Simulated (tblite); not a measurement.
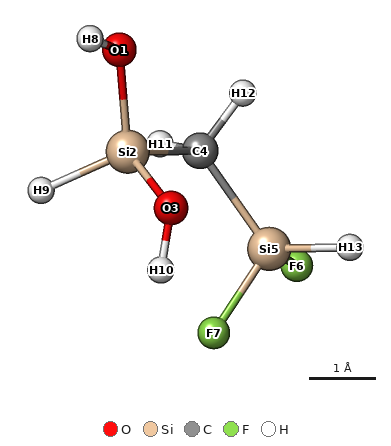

**Figure 1.** The structure as given in the input (ball-and-stick view, seen at a tilt; atoms are numbered from 1 in the order of the input).

**Run report: CH₆F₂O₂Si₂, geometry relaxation (part 1 of 3)**

System: CH₆F₂O₂Si₂, SMILES O[SiH](O)C[SiH](F)F.
Method: GFN2-xTB, R-SCC (tblite 0.8.0).

The geometry comes from this level: PBE0-D4/def2-TZVP.

The input (run.py)
```python
import json
import numpy as np
from tblite.interface import Calculator
from tblite.interface import symbols_to_numbers
from scipy.optimize import minimize

symbols = list(map(str, np.loadtxt("molecule.xyz", skiprows=2, usecols=0, dtype=str, ndmin=1)))
numbers = np.array(symbols_to_numbers(symbols))
positions = np.loadtxt("molecule.xyz", skiprows=2, usecols=(1, 2, 3), ndmin=2) / 0.5291772

tb = Calculator("GFN2-xTB", numbers, positions, charge=0, uhf=0)
tb.set("verbosity", 0)
tb.set("accuracy", 0.01)
last, frames, energies, grads = [None], [], [], []

def fun(x):
    tb.update(x.reshape(-1, 3))
    last[0] = tb.singlepoint(last[0])
    return float(last[0].get('energy')), last[0].get('gradient').ravel()

def show(x):
    e, g = fun(x)
    frames.append(x.reshape(-1, 3).tolist())
    energies.append(e)
    grads.append(g.reshape(-1, 3).tolist())
    print(f"{len(energies) - 1:4d} {e:16.9f} {np.abs(g).max():12.3e} {np.linalg.norm(g):12.3e}")

print("step      energy/Eh       max grad     grad norm")
show(positions.ravel())
opt = minimize(fun, positions.ravel(), jac=True, method="BFGS", callback=show, options={"gtol": 3e-05, "maxiter": 500})
print("converged:", opt.success, "-", opt.message)
fun(opt.x)
res = last[0]
final = opt.x.reshape(-1, 3)
print("final geometry (angstrom)")
for s, p in zip(symbols, final * 0.529177210903):
    print(f"{s:<2} {p[0]:12.6f} {p[1]:12.6f} {p[2]:12.6f}")
print(f"total energy: {res.get('energy'):.8f} Eh")
eps = np.atleast_2d(res.get("orbital-energies")) * 27.211386
occ = np.atleast_2d(res.get("orbital-occupations"))
filled = occ.sum(axis=0) if eps.shape[0] == 1 else occ[0]
homo = np.nonzero(filled > 0.5)[0].max()
print(f"HOMO {eps[0, homo]:.4f} eV")
if homo + 1 < eps.shape[1]:
    print(f"LUMO {eps[0, homo + 1]:.4f} eV, gap {eps[0, homo + 1] - eps[0, homo]:.4f} eV")
mu = res.get("dipole") * 2.541746
print(f"|mu|: {np.linalg.norm(mu):.4f} D, components " + " ".join(f"{c:.4f}" for c in mu))
q = res.get("charges")
print("Charges:", " ".join(f"{s}{i + 1}={c:+.4f}" for i, (s, c) in enumerate(zip(symbols, q))))
out = {k: np.asarray(res.get(k)).tolist() for k in ("energy", "gradient", "charges", "dipole", "orbital-energies", "orbital-occupations")}
out.update(symbols=symbols, positions=(positions * 0.529177210903).tolist(), final=final.tolist(), frames=frames, step_energies=energies, grads=grads, success=bool(opt.success))
json.dump(out, open("results.json", "w"))
```

File molecule.xyz
```
13

O     -1.032400     0.349900     2.313900
Si    -0.537600    -0.471600     0.989400
O      0.973900    -1.049300     1.293100
C     -0.541400     0.755600    -0.412500
Si     0.785400     0.459200    -1.649200
F      0.390600     1.063000    -3.066600
F      0.950700    -1.115200    -1.873400
H     -0.986000    -0.100700     3.158600
H     -1.432600    -1.617200     0.675400
H      1.268000    -1.801300     0.775600
H     -1.517000     0.734000    -0.909800
H     -0.409700     1.760300     0.004900
H      2.108500     0.998500    -1.284700
```

Command:
```bash
python run.py
```

What the program printed
```
step      energy/Eh       max grad     grad norm
   0    -26.482281003    2.317e-02    4.480e-02
   1    -26.483764652    1.095e-02    2.288e-02
   2    -26.484405596    3.871e-03    1.255e-02
   3    -26.484584094    4.712e-03    1.224e-02
   4    -26.484888974    4.649e-03    1.164e-02
   5    -26.485330019    5.444e-03    1.284e-02
   6    -26.485628211    6.043e-03    1.342e-02
   7    -26.485863330    4.269e-03    1.073e-02
   8    -26.486024421    2.683e-03    6.892e-03
   9    -26.486097843    2.160e-03    5.622e-03
  10    -26.486152827    1.886e-03    5.527e-03
  11    -26.486209063    2.311e-03    5.614e-03
  12    -26.486271512    2.121e-03    5.682e-03
  13    -26.486332854    2.209e-03    5.712e-03
  14    -26.486390219    2.355e-03    5.623e-03
  15    -26.486444492    2.032e-03    5.320e-03
  16    -26.486495921    2.137e-03    4.983e-03
  17    -26.486542050    2.225e-03    4.932e-03
  18    -26.486586208    1.815e-03    4.877e-03
  19    -26.486625984    1.884e-03    4.359e-03
  20    -26.486655412    1.305e-03    3.663e-03
  21    -26.486677714    1.416e-03    3.322e-03
  22    -26.486697111    1.246e-03    3.209e-03
  23    -26.486714377    1.073e-03    2.914e-03
  24    -26.486727971    9.718e-04    2.501e-03
  25    -26.486738528    1.133e-03    2.444e-03
  26    -26.486749024    1.207e-03    2.812e-03
  27    -26.486760860    1.022e-03    3.119e-03
  28    -26.486772544    8.483e-04    2.375e-03
  29    -26.486781154    6.690e-04    1.634e-03
  30    -26.486785034    6.681e-04    1.662e-03
  31    -26.486791325    7.486e-04    1.970e-03
  32    -26.486801089    8.671e-04    2.352e-03
  33    -26.486812444    8.084e-04    2.345e-03
  34    -26.486820008    6.021e-04    1.932e-03
  35    -26.486826424    6.551e-04    1.823e-03
  36    -26.486833279    7.776e-04    2.173e-03
  37    -26.486843802    1.080e-03    2.642e-03
  38    -26.486856638    1.001e-03    2.596e-03
  39    -26.486865707    5.879e-04    1.835e-03
  40    -26.486870513    4.513e-04    1.368e-03
  41    -26.486873830    4.793e-04    1.496e-03
  42    -26.486879108    7.015e-04    1.898e-03
  43    -26.486887508    8.901e-04    2.305e-03
  44    -26.486899905    9.819e-04    2.502e-03
  45    -26.486911569    1.169e-03    2.475e-03
  46    -26.486923280    1.115e-03    2.513e-03
  47    -26.486936520    8.410e-04    2.651e-03
  48    -26.486949366    9.419e-04    2.741e-03
  49    -26.486961781    1.141e-03    2.748e-03
  50    -26.486977691    1.356e-03    2.848e-03
  51    -26.486995227    1.393e-03    3.067e-03
  52    -26.487013014    1.566e-03    2.962e-03
  53    -26.487026817    1.055e-03    2.204e-03
  54    -26.487033939    6.716e-04    1.664e-03
  55    -26.487038785    6.710e-04    1.699e-03
  56    -26.487045631    7.131e-04    1.993e-03
  57    -26.487053814    8.395e-04    2.012e-03
  58    -26.487060014    5.738e-04    1.484e-03
  59    -26.487063129    3.734e-04    1.112e-03
  60    -26.487065278    4.048e-04    1.163e-03
  61    -26.487068596    5.125e-04    1.534e-03
  62    -26.487073927    6.975e-04    1.969e-03
  63    -26.487082164    7.972e-04    2.134e-03
  64    -26.487092084    8.275e-04    2.189e-03
  65    -26.487098514    5.634e-04    1.776e-03
  66    -26.487105239    6.084e-04    1.881e-03
  67    -26.487112200    7.609e-04    2.187e-03
  68    -26.487123090    9.542e-04    2.448e-03
  69    -26.487139090    1.229e-03    2.579e-03
  70    -26.487153714    1.063e-03    2.141e-03
  71    -26.487163934    6.010e-04    1.647e-03
  72    -26.487169669    5.417e-04    1.311e-03
  73    -26.487172945    5.421e-04    1.226e-03
  74    -26.487176672    6.911e-04    1.485e-03
  75    -26.487182486    6.626e-04    1.596e-03
  76    -26.487191686    9.679e-04    2.143e-03
  77    -26.487204613    1.147e-03    2.033e-03
  78    -26.487213628    8.885e-04    1.779e-03
  79    -26.487218491    4.011e-04    1.193e-03
  80    -26.487221088    5.054e-04    1.138e-03
  81    -26.487223441    4.762e-04    1.136e-03
  82    -26.487227223    5.045e-04    1.049e-03
  83    -26.487232002    4.185e-04    8.359e-04
  84    -26.487233721    3.117e-04    5.776e-04
  85    -26.487234477    1.579e-04    3.645e-04
  86    -26.487234695    1.585e-04    3.222e-04
  87    -26.487234916    1.453e-04    3.357e-04
  88    -26.487235277    1.989e-04    3.948e-04
  89    -26.487235856    2.521e-04    4.670e-04
  90    -26.487236630    2.329e-04    4.702e-04
  91    -26.487237027    1.283e-04    3.294e-04
  92    -26.487237214    9.265e-05    2.090e-04
  93    -26.487237281    9.267e-05    2.048e-04
  94    -26.487237390    8.882e-05    2.421e-04
  95    -26.487237575    1.189e-04    3.029e-04
  96    -26.487237880    1.563e-04    3.592e-04
  97    -26.487238319    1.606e-04    3.605e-04
  98    -26.487238580    9.739e-05    2.518e-04
  99    -26.487238685    8.699e-05    1.597e-04
 100    -26.487238731    7.409e-05    1.512e-04
 101    -26.487238779    6.131e-05    1.745e-04
 102    -26.487238864    8.642e-05    2.132e-04
 103    -26.487239019    1.170e-04    2.642e-04
 104    -26.487239295    1.491e-04    3.280e-04
 105    -26.487239767    1.782e-04    4.011e-04
 106    -26.487240466    1.836e-04    4.599e-04
 107    -26.487240980    1.509e-04    4.194e-04
 108    -26.487241307    9.900e-05    3.284e-04
 109    -26.487241546    1.026e-04    2.917e-04
 110    -26.487241712    1.284e-04    3.162e-04
 111    -26.487241988    1.590e-04    3.664e-04
 112    -26.487242460    1.950e-04    4.289e-04
 113    -26.487243261    2.210e-04    4.889e-04
 114    -26.487244481    2.447e-04    5.164e-04
 115    -26.487245531    2.538e-04    4.592e-04
 116    -26.487246042    1.990e-04    3.887e-04
 117    -26.487246391    1.437e-04    3.758e-04
 118    -26.487246668    1.760e-04    3.985e-04
 119    -26.487247158    2.060e-04    4.433e-04
 120    -26.487248049    2.371e-04    5.145e-04
 121    -26.487249679    2.711e-04    6.204e-04
 122    -26.487252606    3.038e-04    7.713e-04
 123    -26.487257511    3.658e-04    9.983e-04
 124    -26.487263606    6.371e-04    1.489e-03
 125    -26.487267767    5.455e-04    1.225e-03
 126    -26.487272498    4.028e-04    1.041e-03
 127    -26.487274398    3.424e-04    9.929e-04
 128    -26.487275639    3.485e-04    8.634e-04
 129    -26.487277725    3.682e-04    9.372e-04
 130    -26.487281371    4.226e-04    1.203e-03
 131    -26.487287711    6.958e-04    1.668e-03
 132    -26.487298203    1.094e-03    2.323e-03
 133    -26.487313964    1.354e-03    2.896e-03
 134    -26.487331502    1.787e-03    3.713e-03
 135    -26.487343400    8.586e-04    2.248e-03
 136    -26.487358798    1.019e-03    2.676e-03
 137    -26.487373707    1.578e-03    2.985e-03
 138    -26.487390694    1.426e-03    2.728e-03
 139    -26.487419688    1.666e-03    2.604e-03
 140    -26.487445723    2.098e-03    5.393e-03
 141    -26.487489058    1.587e-03    3.967e-03
 142    -26.487550226    1.965e-03    3.269e-03
 143    -26.487580894    1.182e-03    2.811e-03
 144    -26.487604157    1.447e-03    2.990e-03
 145    -26.487627954    1.036e-03    2.878e-03
 146    -26.487630928    1.701e-03    3.251e-03
 147    -26.487636076    1.342e-03    2.592e-03
 148    -26.487643904    6.764e-04    1.810e-03
 149    -26.487649372    8.549e-04    2.112e-03
 150    -26.487652224    8.127e-04    1.839e-03
 151    -26.487655508    4.294e-04    1.241e-03
 152    -26.487657871    4.881e-04    9.122e-04
 153    -26.487660320    5.228e-04    1.256e-03
 154    -26.487663133    4.822e-04    9.841e-04
 155    -26.487666220    3.522e-04    9.806e-04
 156    -26.487668840    3.110e-04    7.500e-04
 157    -26.487670087    2.341e-04    5.303e-04
 158    -26.487670450    2.185e-04    4.094e-04
 159    -26.487670620    1.150e-04    2.415e-04
 160    -26.487670784    9.766e-05    2.313e-04
 161    -26.487670938    9.599e-05    2.000e-04
 162    -26.487671043    9.552e-05    1.712e-04
 163    -26.487671111    6.000e-05    1.285e-04
 164    -26.487671148    3.360e-05    9.431e-05
 165    -26.487671165    3.248e-05    8.267e-05
 166    -26.487671177    3.743e-05    7.472e-05
 167    -26.487671191    3.967e-05    7.670e-05
 168    -26.487671212    4.205e-05    9.279e-05
 169    -26.487671246    4.077e-05    1.151e-04
 170    -26.487671299    4.594e-05    1.392e-04
 171    -26.487671367    5.768e-05    1.432e-04
 172    -26.487671415    5.048e-05    1.225e-04
 173    -26.487671449    3.063e-05    9.706e-05
 174    -26.487671469    3.002e-05    7.696e-05
 175    -26.487671483    2.408e-05    5.467e-05
converged: True - Optimization terminated successfully.
final geometry (angstrom)
O     -0.450372     0.546300     2.228964
Si    -0.701917    -0.511031     1.027814
O      0.537413    -1.563684     1.084692
C     -0.741265     0.534362    -0.560999
Si     0.929869     0.661727    -1.399018
F      0.782084     1.214539    -2.899037
F      1.459120    -0.832386    -1.688989
H     -0.044103     0.249177     3.038545
H     -1.959222    -1.233708     1.215623
H      0.765953    -2.098755     0.330787
H     -1.455423     0.095233    -1.258192
H     -1.122608     1.522485    -0.317150
H      2.020873     1.380942    -0.788341
total energy: -26.48767148 Eh
HOMO -10.9544 eV
LUMO -4.7785 eV, gap 6.1759 eV
|mu|: 2.2772 D, components -0.5227 -0.4123 2.1777
Charges: O1=-0.4735 Si2=+0.5806 O3=-0.4876 C4=-0.2626 Si5=+0.6313 F6=-0.2776 F7=-0.2895 H8=+0.3120 H9=-0.0785 H10=+0.3145 H11=+0.0398 H12=+0.0368 H13=-0.0457
```

Trajectory as extended XYZ (Å, eV, eV/Å), 36 of the 176 frames kept, from step=0 to step=175
```
13
Properties=species:S:1:pos:R:3:forces:R:3 step=0 energy=-720.61958
O    -1.0324    0.3499    2.3139    0.1959  -0.4441  -0.2107
Si   -0.5376   -0.4716    0.9894   -0.0091  -0.7173   0.7686
O     0.9739   -1.0493    1.2931   -0.4439  -0.2017  -0.1447
C    -0.5414    0.7556   -0.4125   -0.6667   0.7715   0.0305
Si    0.7854    0.4592   -1.6492    1.1915   0.3174   0.2819
F     0.3906    1.0630   -3.0666   -0.0469  -0.0329  -0.3768
F     0.9507   -1.1152   -1.8734    0.0537  -0.1855  -0.2275
H    -0.9860   -0.1007    3.1586   -0.0013   0.1923  -0.1757
H    -1.4326   -1.6172    0.6754    0.2022   0.2815   0.1617
H     1.2680   -1.8013    0.7756    0.0328   0.3207   0.1225
H    -1.5170    0.7340   -0.9098    0.1078   0.1235   0.1641
H    -0.4097    1.7603    0.0049   -0.1992  -0.1505  -0.1173
H     2.1085    0.9985   -1.2847   -0.4168  -0.2750  -0.2766
13
Properties=species:S:1:pos:R:3:forces:R:3 step=5 energy=-720.70254
O    -1.0200    0.3216    2.3030   -0.0712   0.0955   0.1021
Si   -0.5485   -0.5029    0.9998    0.0910   0.2212  -0.1268
O     0.9444   -1.0697    1.3032    0.0480  -0.1440   0.1071
C    -0.5561    0.7729   -0.4032   -0.0624   0.1182  -0.0368
Si    0.8153    0.4733   -1.6359   -0.1517  -0.0205   0.0175
F     0.4016    1.0415   -3.0787    0.0713  -0.1001  -0.0011
F     0.9598   -1.1096   -1.8986    0.0408   0.1081  -0.0626
H    -0.9857   -0.0851    3.1628    0.0240   0.0129   0.0813
H    -1.4273   -1.6080    0.6929   -0.2474  -0.2799  -0.0267
H     1.2845   -1.7824    0.7725    0.1138   0.0468  -0.0685
H    -1.5265    0.7526   -0.9031    0.0866   0.0329   0.0524
H    -0.4393    1.7760    0.0078   -0.1048  -0.0745   0.0327
H     2.1181    0.9848   -1.3080    0.1621  -0.0165  -0.0704
13
Properties=species:S:1:pos:R:3:forces:R:3 step=10 energy=-720.72493
O    -1.0219    0.3165    2.3071   -0.0269   0.0299  -0.0082
Si   -0.5540   -0.5059    0.9941   -0.0925  -0.0837   0.0665
O     0.9262   -1.1036    1.3259   -0.0580  -0.0191   0.0034
C    -0.5633    0.7892   -0.4003    0.0552  -0.0970   0.0453
Si    0.8166    0.4844   -1.6270    0.0002   0.0309  -0.0470
F     0.4202    1.0122   -3.0877    0.0024   0.0216  -0.0374
F     0.9723   -1.0901   -1.9227    0.0039   0.0069   0.0556
H    -0.9802   -0.0728    3.1762    0.0392  -0.0017  -0.0345
H    -1.4520   -1.6300    0.7036    0.0197   0.0924   0.0071
H     1.3151   -1.7610    0.7575    0.0429   0.0601  -0.0525
H    -1.5305    0.7687   -0.8975   -0.0142  -0.0455  -0.0565
H    -0.4732    1.7866    0.0211    0.0300   0.0178   0.0750
H     2.1451    0.9709   -1.3356   -0.0019  -0.0126  -0.0167
13
Properties=species:S:1:pos:R:3:forces:R:3 step=15 energy=-720.73287
O    -1.0333    0.3254    2.3091    0.0186  -0.0641  -0.0194
Si   -0.5706   -0.5163    1.0057    0.0763   0.0665  -0.0810
O     0.9044   -1.1276    1.3358   -0.0197  -0.0046   0.0315
C    -0.5595    0.7804   -0.3905    0.0021   0.0369  -0.0640
Si    0.8157    0.4964   -1.6333    0.0297  -0.0147   0.0387
F     0.4273    1.0090   -3.1029   -0.0142   0.0181   0.0409
F     0.9781   -1.0808   -1.9134   -0.0106  -0.0261   0.0336
H    -0.9651   -0.0684    3.1740    0.0132   0.0240   0.0293
H    -1.4701   -1.6245    0.7070   -0.0907  -0.0297   0.0017
H     1.3378   -1.7281    0.7360   -0.0372   0.0823  -0.0263
H    -1.5221    0.7592   -0.9054    0.0599  -0.0133   0.0515
H    -0.4771    1.7776    0.0450    0.0062  -0.1045  -0.0230
H     2.1549    0.9629   -1.3523   -0.0335   0.0293  -0.0135
13
Properties=species:S:1:pos:R:3:forces:R:3 step=20 energy=-720.73861
O    -1.0373    0.3175    2.3054   -0.0042   0.0051   0.0040
Si   -0.5763   -0.5206    0.9996   -0.0414  -0.0662   0.0372
O     0.8859   -1.1453    1.3497    0.0277  -0.0007  -0.0095
C    -0.5496    0.7719   -0.3947   -0.0232  -0.0288   0.0451
Si    0.8216    0.4988   -1.6353    0.0043  -0.0453  -0.0079
F     0.4279    1.0128   -3.1021   -0.0164  -0.0012   0.0204
F     0.9794   -1.0820   -1.8950    0.0114  -0.0414  -0.0063
H    -0.9492   -0.0598    3.1760    0.0170   0.0026  -0.0051
H    -1.4997   -1.6169    0.7102   -0.0217   0.0143  -0.0099
H     1.3454   -1.6824    0.7118    0.0037   0.0176  -0.0242
H    -1.5099    0.7475   -0.9054   -0.0449   0.0187  -0.0274
H    -0.4744    1.7559    0.0599    0.0208   0.0654  -0.0299
H     2.1568    0.9678   -1.3656    0.0671   0.0598   0.0136
13
Properties=species:S:1:pos:R:3:forces:R:3 step=25 energy=-720.74087
O    -1.0397    0.3141    2.3054   -0.0106   0.0030   0.0163
Si   -0.5825   -0.5295    1.0023   -0.0230   0.0195  -0.0021
O     0.8825   -1.1513    1.3517   -0.0324   0.0102  -0.0301
C    -0.5503    0.7664   -0.3917    0.0252  -0.0036  -0.0225
Si    0.8273    0.4926   -1.6319    0.0079   0.0054   0.0307
F     0.4246    1.0129   -3.0954    0.0037  -0.0304   0.0408
F     0.9829   -1.0905   -1.8897    0.0273   0.0265  -0.0004
H    -0.9397   -0.0558    3.1775    0.0139  -0.0038   0.0146
H    -1.5177   -1.6146    0.7091    0.0070   0.0017   0.0016
H     1.3486   -1.6619    0.6976    0.0211  -0.0111  -0.0227
H    -1.5102    0.7475   -0.9076    0.0145   0.0092   0.0040
H    -0.4695    1.7552    0.0563    0.0037  -0.0104  -0.0223
H     2.1642    0.9801   -1.3690   -0.0583  -0.0161  -0.0077
```

Run time: the tblite run behind this (13 atoms in its input) took 6.3 s (wall time) on one thread of Intel Xeon at 2.5 GHz (Skylake/Cascade Lake). The host was shared with other jobs.
